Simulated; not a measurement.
# Cr(100) / 3 layers LiF / Cr(100) under bias, part 2 of 2

How much leaks through the barrier in Cr(100) / 3 layers LiF / Cr(100)?

unnamed code; plane-wave DFT, PBE+D3(BJ), PAW files; relaxation of a short slab with its lowest layers held; PAW set soft_1 (the session's first sound run).

So far. Step 2 (Relaxing the junction's middle): One spacing between layers goes from 2.90 Å at the start to 2.05 Å. The largest force component on a free atom ends at 0.012 eV/Å, under the tolerance of 0.03, after 16 steps.

## 3. The bias sweep

This step: plane-wave DFT, PBE, PAW files; density and current solved under bias between two reservoirs (Landauer), middle relaxed in a short slab, bulk layers laid on; PAW set soft_1.

System of this step: Cr(100) / 3 layers LiF / Cr(100). The cell holds 37 atoms: 31 Cr, 3 F and 3 Li. Cell: a = 2.884 Å, b = 2.884 Å, c = 63.498 Å, α = 90.0°, β = 90.0°, γ = 90.0°. It derives from LiF and Cr. Regions: left lead, 16 atoms (16 Cr); barrier, 6 atoms (3 F and 3 Li); right lead, 15 atoms (15 Cr). Vacuum lies along c.

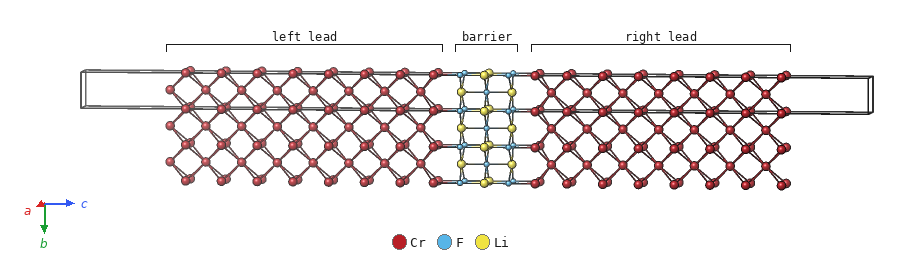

The cell of this step (chromium red, fluorine blue, lithium yellow). 1×3×1 cells are drawn. Some periodic images of atoms are drawn too.

File input.yaml:

```yaml
crystal:
  lattice:
    - [2.8839, 0.0, 0.0]
    - [0.0, 2.8839, 0.0]
    - [0.0, 0.0, 63.4984556329]
  atoms:
    - { symbol: Cr, position: [0.5, 0.5, 0.1102389016] }
    - { symbol: Cr, position: [0.0, 0.0, 0.1329473279] }
    - { symbol: Cr, position: [0.5, 0.5, 0.1556557542] }
    - { symbol: Cr, position: [0.0, 0.0, 0.1783641805] }
    - { symbol: Cr, position: [0.5, 0.5, 0.2010726068] }
    - { symbol: Cr, position: [0.0, 0.0, 0.2237810331] }
    - { symbol: Cr, position: [0.5, 0.5, 0.2464894594] }
    - { symbol: Cr, position: [0.0, 0.0, 0.2691978857] }
    - { symbol: Cr, position: [0.5, 0.5, 0.291906312] }
    - { symbol: Cr, position: [0.0, 0.0, 0.3146147383] }
    - { symbol: Cr, position: [0.5, 0.5, 0.3373231646] }
    - { symbol: Cr, position: [0.0, 0.0, 0.3600315909] }
    - { symbol: Cr, position: [0.5, 0.5, 0.3827400172] }
    - { symbol: Cr, position: [0.0, 0.0, 0.4054484435] }
    - { symbol: Cr, position: [0.5, 0.5, 0.4286839026] }
    - { symbol: Cr, position: [0.0, 0.0, 0.4476924429] }
    - { symbol: F, position: [0.0, 0.0, 0.4814006886] }
    - { symbol: Li, position: [0.5, 0.5, 0.4801612881] }
    - { symbol: F, position: [0.5, 0.5, 0.5121822272] }
    - { symbol: Li, position: [0.0, 0.0, 0.5122749292] }
    - { symbol: F, position: [0.0, 0.0, 0.5430012196] }
    - { symbol: Li, position: [0.5, 0.5, 0.5444385695] }
    - { symbol: Cr, position: [0.0, 0.0, 0.5767636827] }
    - { symbol: Cr, position: [0.5, 0.5, 0.5945515565] }
    - { symbol: Cr, position: [0.0, 0.0, 0.6172599828] }
    - { symbol: Cr, position: [0.5, 0.5, 0.6399684091] }
    - { symbol: Cr, position: [0.0, 0.0, 0.6626768354] }
    - { symbol: Cr, position: [0.5, 0.5, 0.6853852617] }
    - { symbol: Cr, position: [0.0, 0.0, 0.708093688] }
    - { symbol: Cr, position: [0.5, 0.5, 0.7308021143] }
    - { symbol: Cr, position: [0.0, 0.0, 0.7535105406] }
    - { symbol: Cr, position: [0.5, 0.5, 0.7762189669] }
    - { symbol: Cr, position: [0.0, 0.0, 0.7989273932] }
    - { symbol: Cr, position: [0.5, 0.5, 0.8216358195] }
    - { symbol: Cr, position: [0.0, 0.0, 0.8443442458] }
    - { symbol: Cr, position: [0.5, 0.5, 0.8670526721] }
    - { symbol: Cr, position: [0.0, 0.0, 0.8897610984] }
kpoints:
  mp_grid: { grid: [7, 7, 1] }
hamiltonian:
  xc: pbe
  pseudopotentials: { kind: paw, paw: { folder: soft_1 } }
scf:
  occupations: { method: fermi_dirac, width: 0.1 }
  max_iter: 80
output:
  current_voltage:
    leads: [[5, 7], [30, 32]]
    bias: [0.25, 0.5, 1.0]
    kmesh: [18, 18]
    de: 0.036
    electrode_ends: [15, 22]
  write_potential: true
  write_density: true
  volumetric_format: npy
  elf: true
```

The run is started by

```
$ dft run input.yaml --threads 4 --pin off --max-ram 15360MiB --backend cpu --events-out ev --progress --plain --runs-dir out
```

Numbers of over 12 decimals in the logs are rounded to 6 here.

Log:

```text
[...]
Crystal: 37 atoms, lattice volume = 528.109 Å³
Basis set: ecut = 420 eV, 10273 PW (Γ)
Bands: 279, of which v1, the nominal top of the filled ones, is band 232 counted from 1 (231 counted from 0)
Symmetry: 8 space group operations
[...]
k-points: 10 of 49
[...]
SCF iter   1: F=—  HF=-107809.605972 eV  |F-HF|=—  |Δ(HF+E_count)|=         —  Δρ=2.19e-1  dr2=1.50e3  ethr=3.10e-3  ⟨swp⟩=6.6  Hψ=11181  notcnv=0
[...]
SCF iter  18: F=-107750.952698 eV  HF=-107750.952698 eV  |F-HF|=4.26e-8  |Δ(HF+E_count)|=   1.39e-8  Δρ=1.24e-6  dr2=5.26e-8  ethr=2.16e-11  ⟨swp⟩=14.6  Hψ=10070  notcnv=0
SCF 1 converged in 18 iterations: F = -107750.952698 eV  dr2 = 5.26e-8
[...]
bias +0 V, iteration  1: dr2 2.61e-2 eV, mean Fermi level 12.9689 eV
bias +0 V, iteration  2: dr2 7.45e-3 eV, mean Fermi level 12.9725 eV
bias +0 V, iteration  3: dr2 1.79e-3 eV, mean Fermi level 12.9705 eV
bias +0 V, iteration  4: dr2 3.74e-4 eV, mean Fermi level 12.9706 eV
bias +0 V, iteration  5: dr2 9.34e-5 eV, mean Fermi level 12.9709 eV
bias +0 V, iteration  6: dr2 5.12e-6 eV, mean Fermi level 12.9711 eV
bias +0 V, iteration  7: dr2 6.25e-7 eV, mean Fermi level 12.9712 eV
bias +0 V, iteration  8: dr2 1.39e-7 eV, mean Fermi level 12.9712 eV
bias +0 V, iteration  9: dr2 4.04e-8 eV, mean Fermi level 12.9713 eV
bias +0.25 V, iteration  1: dr2 3.26e2 eV, mean Fermi level 12.9680 eV
bias +0.25 V, iteration  2: dr2 7.90e1 eV, mean Fermi level 12.9695 eV
bias +0.25 V, iteration  3: dr2 1.79e0 eV, mean Fermi level 12.9646 eV
bias +0.25 V, iteration  4: dr2 2.91e-2 eV, mean Fermi level 12.9685 eV
bias +0.25 V, iteration  5: dr2 2.90e-3 eV, mean Fermi level 12.9680 eV
bias +0.25 V, iteration  6: dr2 6.45e-4 eV, mean Fermi level 12.9681 eV
bias +0.25 V, iteration  7: dr2 2.09e-4 eV, mean Fermi level 12.9682 eV
bias +0.25 V, iteration  8: dr2 3.95e-5 eV, mean Fermi level 12.9682 eV
bias +0.25 V, iteration  9: dr2 1.28e-5 eV, mean Fermi level 12.9682 eV
bias +0.25 V, iteration 10: dr2 1.56e-6 eV, mean Fermi level 12.9682 eV
bias +0.25 V, iteration 11: dr2 1.77e-7 eV, mean Fermi level 12.9682 eV
bias +0.25 V, iteration 12: dr2 2.42e-8 eV, mean Fermi level 12.9682 eV
bias +0.5 V, iteration  1: dr2 1.08e-5 eV, mean Fermi level 12.9652 eV
bias +0.5 V, iteration  2: dr2 1.42e-6 eV, mean Fermi level 12.9652 eV
bias +0.5 V, iteration  3: dr2 1.03e-6 eV, mean Fermi level 12.9652 eV
bias +0.5 V, iteration  4: dr2 1.14e-6 eV, mean Fermi level 12.9651 eV
bias +0.5 V, iteration  5: dr2 3.15e-7 eV, mean Fermi level 12.9651 eV
bias +0.5 V, iteration  6: dr2 1.08e-7 eV, mean Fermi level 12.9651 eV
bias +0.5 V, iteration  7: dr2 1.94e-8 eV, mean Fermi level 12.9651 eV
bias +1 V, iteration  1: dr2 7.67e-5 eV, mean Fermi level 12.9591 eV
bias +1 V, iteration  2: dr2 2.38e-5 eV, mean Fermi level 12.9589 eV
bias +1 V, iteration  3: dr2 5.22e-6 eV, mean Fermi level 12.9589 eV
bias +1 V, iteration  4: dr2 4.36e-6 eV, mean Fermi level 12.9588 eV
bias +1 V, iteration  5: dr2 1.50e-6 eV, mean Fermi level 12.9588 eV
bias +1 V, iteration  6: dr2 6.48e-7 eV, mean Fermi level 12.9588 eV
bias +1 V, iteration  7: dr2 4.90e-8 eV, mean Fermi level 12.9588 eV
transmission: 194 of 1870 steps passed
transmission: 374 of 1870 steps passed
[...]
transmission: 1870 of 1870 steps passed
[...]
SCF converged after 18 iterations
Free energy (F): -107750.952698 eV
[...]
Internal energy: -107749.871844 eV  (E = F + TS)
E sigma→0 (E₀):  -107750.412271 eV
Entropy (-TS):   -1.080854 eV (-29.212 meV/atom)
Fermi energy:    12.969942 eV
[...]
--- Band table (eV; the first three rows and the last of 10) ---
  k-point 0: bands = [... 228 lower, 12.6462, 12.6879, 12.7441, 12.7441, 12.7563, 12.7918, 12.7923, 12.8532, ... 43 higher]
  k-point 1: bands = [... 228 lower, 12.8352, 12.8688, 12.9706, 12.9778, 12.9784, 13.0549, 13.0675, 13.0783, ... 43 higher]
  k-point 2: bands = [... 228 lower, 12.7497, 12.8144, 12.8794, 13.0060, 13.0883, 13.1072, 13.1365, 13.2138, ... 43 higher]
  k-point 9: bands = [... 228 lower, 13.6364, 13.6581, 13.7106, 13.7983, 13.8804, 13.8807, 13.8817, 13.8819, ... 43 higher]
--- Current–voltage curve ---
  leads      : [5, 7] from 7.00 to 25.75 and [30, 32] from 37.75 to 56.50 Å, reservoirs outside 18.93 and 44.57
  electrodes : end at 28.43 and 36.62 Å
  density    : 543 bands, filled at a thermal energy of 1.000e-1 eV; current at 300 K
  bias (V)   current (A)   every other point   every other energy   edges, levels   drop (V)   electrons moved   misfit (meV)   iterations
        +0      0.0000e0            0.0000e0             0.0000e0        0.0000e0     +0.000            0.00e0           69.0   9
     +0.25     2.8455e-9           4.3247e-9            2.8526e-9       1.3414e-8     +0.249           2.31e-3           68.5   12
      +0.5     6.9562e-9           8.5470e-9            7.0084e-9       1.0982e-9     +0.498           4.63e-3           67.9   7
        +1     8.2783e-9           6.5504e-9            8.3109e-9       1.0677e-8     +0.996           9.25e-3           67.0   7
  At 0 V the conductance is 8.5077e-9 S, 1.0229e11 S/m².
```

It took 25 min on 4 threads of Arm Neoverse V2, shared host; peak memory 6.7 GiB.

Numbers from this step:

```yaml
free_energy: -107750.9527 eV
energy_at_zero_smearing: -107750.4123 eV
fermi_energy: 12.97 eV
conductance_at_0_v: 1.02e11 S/m²
conductance_at_0_v_per_cell: 1.10e-4 G₀
current_at_0p25_v: 2.85e-9 A
voltage_drop_at_0p25_v: 0.2490 V
current_at_0p5_v: 6.96e-9 A
voltage_drop_at_0p5_v: 0.4981 V
current_at_1_v: 8.28e-9 A
voltage_drop_at_1_v: 0.9964 V
cell_area: 8.317 Å²
i_v_at_the_lowest_positive_bias_per_cell: 1.47e-4 G₀
```

Cell area 8.317 Å². Current through one cell, I against bias:

```
bias (V)  current through one cell, I (nA)
   0.000                                 0
   0.250                              2.85
   0.500                              6.96
   1.000                              8.28
```

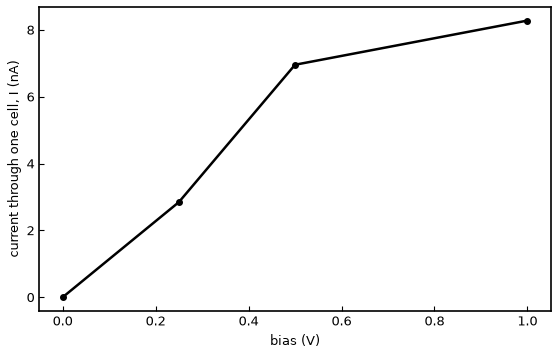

Current through one cell, I, plotted against bias.

Curves for up to five of the biases; the window between the two Fermi levels is ±V/2. Transmission per spin, zone mean against energy, zero at the mean Fermi level; read off at these points:

```
energy (eV)      0 V  0.25 V   0.5 V     1 V
      -0.72        -       -       -  7.7e-4
      -0.70        -       -       -  3.5e-4
      -0.65        -       -       -  4.3e-4
      -0.60        -       -       -  1.3e-4
      -0.50        -       -  3.3e-4  1.2e-4
      -0.47        -       -  3.9e-4  1.3e-4
      -0.40        -       -  2.4e-4  1.7e-4
      -0.30        -  3.5e-4  1.8e-4  1.3e-4
      -0.25  0.00179  2.3e-4  2.0e-4  1.3e-4
      -0.20   7.3e-4  1.7e-4  2.6e-4  1.3e-4
      -0.10   1.0e-4  2.2e-4  2.2e-4  1.2e-4
      -0.07   1.1e-4  2.4e-4  2.0e-4  1.2e-4
       0.00   9.6e-5  9.7e-5  1.9e-4  1.1e-4
       0.04   1.3e-4  8.3e-5  4.0e-4  8.4e-5
       0.10   1.5e-4  8.1e-5  1.1e-4  7.5e-5
       0.20   9.9e-5  8.8e-5  7.0e-5  6.8e-5
       0.30        -  7.5e-5  5.6e-5  9.2e-5
       0.40        -       -  5.0e-5  2.1e-5
       0.50        -       -  3.8e-5  1.9e-5
       0.60        -       -       -  2.9e-5
       0.70        -       -       -  2.8e-5
```

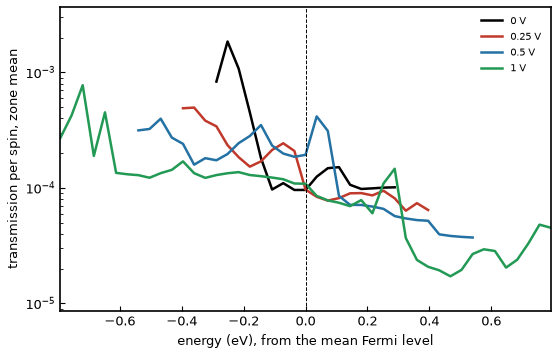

Transmission per spin, zone mean, plotted against energy.

Table of open channels of the leads at 0 V, zone mean by energy, zero at the Fermi level:

```
energy (eV)  channels left  channels right
     -0.288           1.19            1.22
     -0.252           1.22            1.22
     -0.216           1.19            1.22
     -0.180           1.23            1.19
     -0.144           1.23            1.23
     -0.108           1.31            1.28
     -0.072           1.43            1.40
     -0.036           1.35            1.41
      0.000           1.29            1.31
      0.036           1.34            1.29
      0.072           1.33            1.36
      0.108           1.33            1.38
      0.144           1.34            1.34
      0.180           1.28            1.35
      0.216           1.55            1.55
      0.252           1.60            1.60
      0.288           1.69            1.62
```

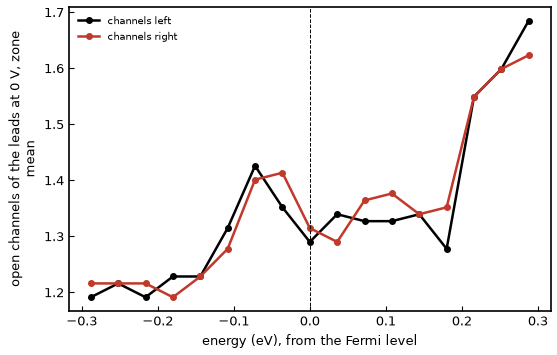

Open channels of the leads at 0 V, zone mean, plotted against energy.

The Hartree potential energy less that at 0 V, planar mean by z:

```
z (Å)  0.25 V (eV)  0.5 V (eV)  1 V (eV)
    5        0.117       0.234     0.469
   10        0.122       0.244     0.488
   15        0.122       0.244     0.487
   20        0.122       0.244     0.488
   25        0.122       0.244     0.487
   30       0.0937       0.187     0.374
   35      -0.0976      -0.195    -0.390
   40       -0.128      -0.256    -0.512
   45       -0.127      -0.253    -0.507
   50       -0.128      -0.256    -0.512
   55       -0.128      -0.256    -0.513
   60      -0.0927      -0.185    -0.368
```

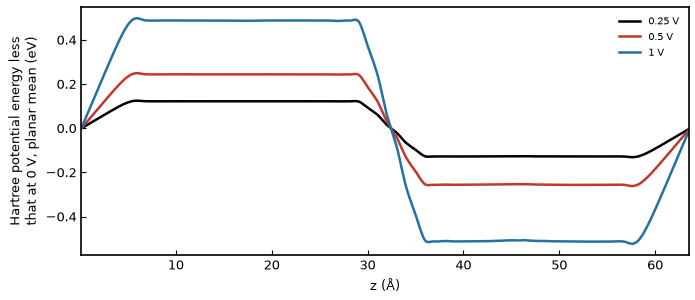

Hartree potential energy less that at 0 V, planar mean against z.

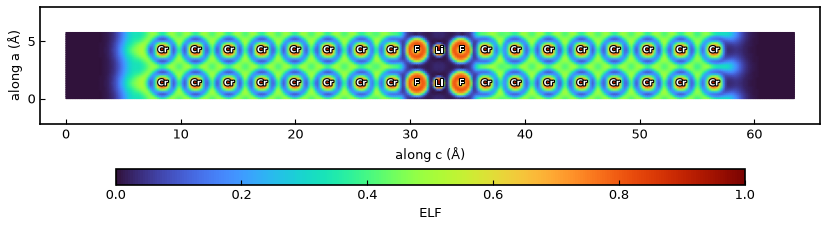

ELF in the ca plane at fractional y = 0.000, with atoms of Cr and F and Li within 0.2 Å of it. It is the smooth field of the valence electrons, not physical close to the nuclei. The map starts off the cell's origin, so that atoms lie inside it.

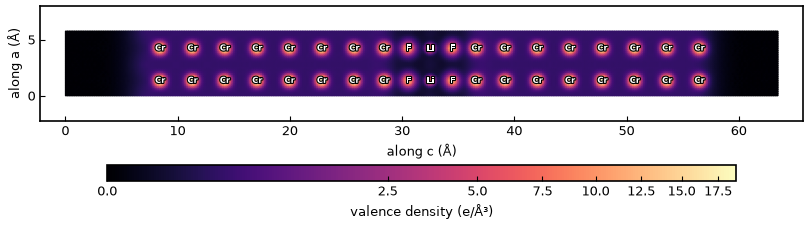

Valence density in the ca plane at fractional y = 0.000, with atoms of Cr and F and Li within 0.2 Å of it. It is the smooth field of the valence electrons, not physical close to the nuclei. The map starts off the cell's origin, so that atoms lie inside it. The colour scale is stretched toward low values.

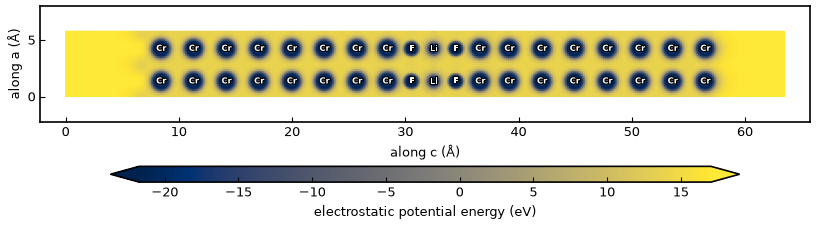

Electrostatic potential energy in the ca plane at fractional y = 0.000, with atoms of Cr and F and Li within 0.2 Å of it. With pseudopotentials it is smooth inside the atoms' cores, unlike the true potential. The map starts off the cell's origin, so that atoms lie inside it.

The biased cycles converged, and the potential of a lead differs from one period to the next by at most 69 meV, more than the few hundredths of an eV wanted.

By hand: at 1 V the transmission averages 9.8e-5 per spin between −V/2 and V/2, so I ≈ G0 T V = 7.748×10⁻⁵ S × 9.8e-5 × 1 V = 7.6e-9 A, against 8.3e-9 A from the program's sum. The plain mean is rough: it gives the window sharp edges and knows nothing of levels between the steps.

## 4. Differences of the sweep

This step: plane-wave DFT, PBE, PAW files; density and current solved under bias between two reservoirs (Landauer), differences of the sweep; PAW set soft_1.

dI/dV by differences against bias:

```
bias (V)  dI/dV by differences (G0 a cell)
   0.125                            1.5e-4
   0.375                            2.1e-4
   0.750                            3.4e-5
```

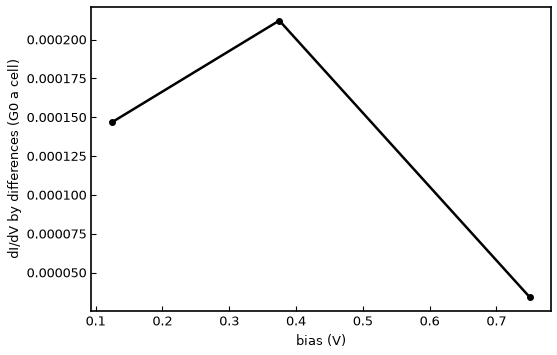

dI/dV by differences against bias.

## 5. Summary of results

* conductance at 0 V: 1.0e11 S/m²
* current density at 0.25 V: 3.42e10 A/m²
* current density at 0.5 V: 8.36e10 A/m²
* current density at 1 V: 9.95e10 A/m²
* voltage drop at 1 V: 0.996 V

In words: The junction passes 1.0e11 A/m² at 1 V and has a conductance of 1.0e11 S/m² at 0 V. With 1.1e-4 G0 per surface cell the junction is in the tunnelling regime. 99.6 % of the bias falls between the cuts in the two leads at 1 V, the rest at the reservoirs. The conductance at 0 V is 0.75 times I/V at 0.25 V: the 0 V transmission averaged over ±0.125 eV is 1.2e-4; the step from there to 1.5e-4 is the change of the transmission under bias. The leads' potential fails to repeat by up to 69 meV, more than the few hundredths of an eV wanted. The program's estimate of what unresolved edges and levels may hide is 4.7 times the current at worst; it passes a fifth at 0.25 and 1 V, so those currents, and ratios taken from them, are uncertain by as much. On every other k-point the current differs by up to 52 % (at 0.25 V), so these currents give the order of magnitude alone. A semilocal functional makes the barrier's gap too small, which is expected to leave the current too high. The runs have no spin polarisation, although Cr can order magnetically, which would change the channels. The LiF is strained by 1.3 % in plane.

[Logs are printed without paths, hosts, clocks, repeated set-up lines and the standing remarks that a program may print on its own settings, such as how far it seeks lower states.]

[Hosts, paths, dates, database ids (printed as entryN), source tags and the programs' standing remarks are cut or masked in the printed files.]
